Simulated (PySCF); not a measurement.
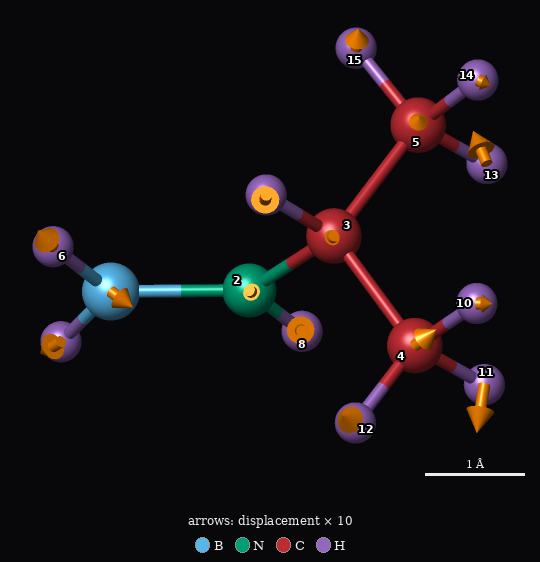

This is a relaxation of C$_{3}$H$_{10}$BN. The starting structure is drawn; orange arrows show the displacements, magnified 10 times. The two geometries are superimposed by the best rigid fit.

The picture is a ball-and-stick view, seen at a tilt.

The start comes from GFN2-xTB. Its atoms were then displaced at random by about 0.01 Å.

Level of theory: PySCF 2.14.0, density-fitted response routines, PBE0-D3(BJ)/def2-SVP geometry optimisation, gas phase. 

> Which element moves most?

Hydrogen: up to 0.052 Å, against 0.033 Å for carbon.

> What happened in the run?

The largest move after the best rigid fit is that of an H atom, 0.052 Å. Largest moves by element: H 0.052 Å, C 0.033 Å, B 0.030 Å, N 0.016 Å. Among the contacts that change: B–H 1.161 → 1.210 Å, C–H 1.067 → 1.100 Å, C–H 1.128 → 1.102 Å, B–N 1.405 → 1.387 Å. Among the angles between lasting bonds that change: H–C–H 110.6° → 107.9°, H–C–H 110.2° → 108.0°, C–C–H 108.9° → 111.1°. After 9 geometry steps the energy has fallen by 0.132 eV. Cost: 49 s on 1 thread of Arm Neoverse V1, with other jobs on the host.
